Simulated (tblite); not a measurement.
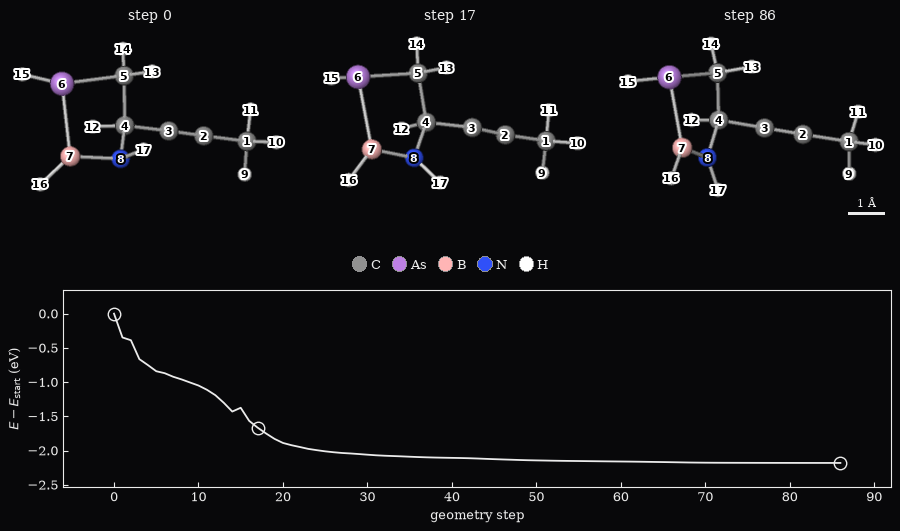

Frames of a relaxation of C₅H₉AsBN, marked on the history of the run. Style: ball-and-stick. Shown at a tilt.

The calculation used GFN2-xTB geometry optimisation, gas phase in tblite. 

Question: What happens along the run?

Answer: After 86 geometry steps the energy has fallen by 2.181 eV. The atom that moves furthest after the best rigid fit is H17 (2.00 Å). Largest moves by element: H 2.00 Å, N 0.53 Å, B 0.46 Å, As 0.45 Å, C 0.36 Å. Among the contacts that change: B7–N8 1.538 → 1.374 Å, As6–H15 1.592 → 1.524 Å, N8–H17 1.064 → 1.010 Å, C4–N8 1.413 → 1.461 Å. Bond angles that change, for instance: B7–N8–H17 106.1° → 125.6°, B7–As6–H15 104.8° → 91.5°, C4–C5–As6 95.6° → 108.5°. Among other motions, torsion angles change about C4–C5 by about 25°. From step 0 to 17: H17 moves most (1.10 Å), energy −1.665 eV. From step 17 to 86: H17 moves most (1.05 Å), energy −0.516 eV.

```
step  E − E(0), eV
   0        0.0000
   1       -0.3481
   2       -0.3885
   3       -0.6647
   4       -0.7504
   5       -0.8410
   6       -0.8699
   7       -0.9215
   8       -0.9607
   9       -1.0057
  10       -1.0501
  14       -1.4301
  18       -1.7502
  22       -1.9479
  26       -2.0245
  30       -2.0602
  34       -2.0844
  38       -2.1020
  42       -2.1118
  46       -2.1298
  50       -2.1436
  54       -2.1515
  58       -2.1573
  62       -2.1627
  66       -2.1700
  70       -2.1770
  74       -2.1790
  78       -2.1800
  82       -2.1806
  86       -2.1808
```

The GFN2-xTB geometry optimisation behind this (17 atoms in its input) needed 0.51 s of wall time on one thread of Arm Neoverse V2, with a peak memory of 0.18 GiB. The host was shared, so the time is rough.
